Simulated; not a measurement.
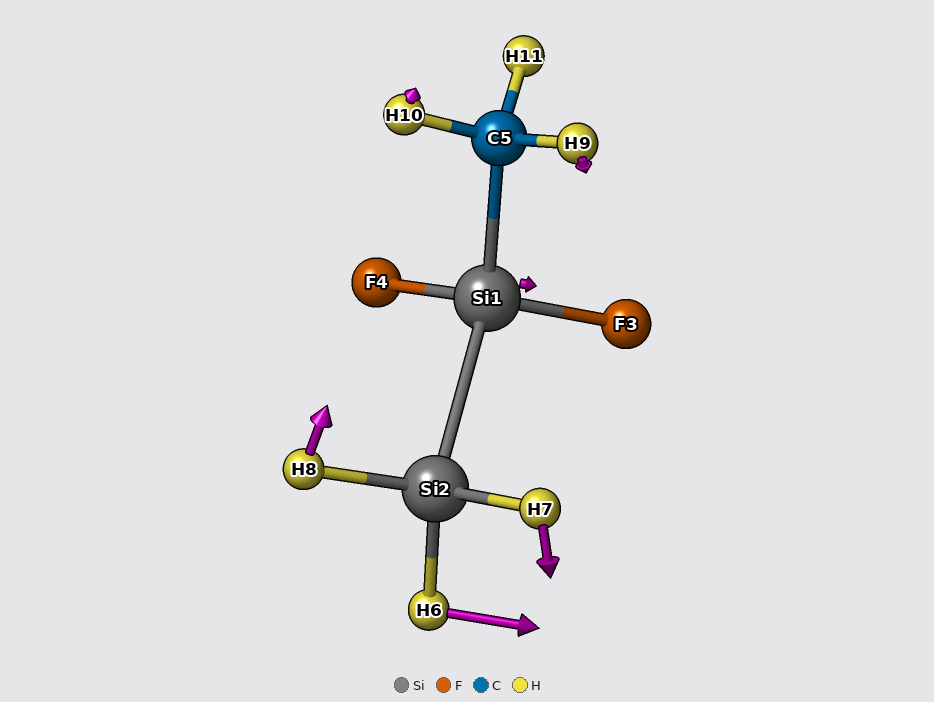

The arrows show one normal mode. Harmonic vibrations computed with RKS PBE0-D4/def2-TZVP at a stationary point of the same level.

### At what wavenumber does it lie?

921 cm⁻¹; it is mode 16 of 27 counted from the lowest.

The PBE0-D4/def2-TZVP vibrational analysis behind this (11 atoms in its input) needed 81 s of wall time on one NVIDIA H100 GPU, with 5 threads of AMD EPYC 7R13. The host and GPU were shared with other jobs. The program was a development build.
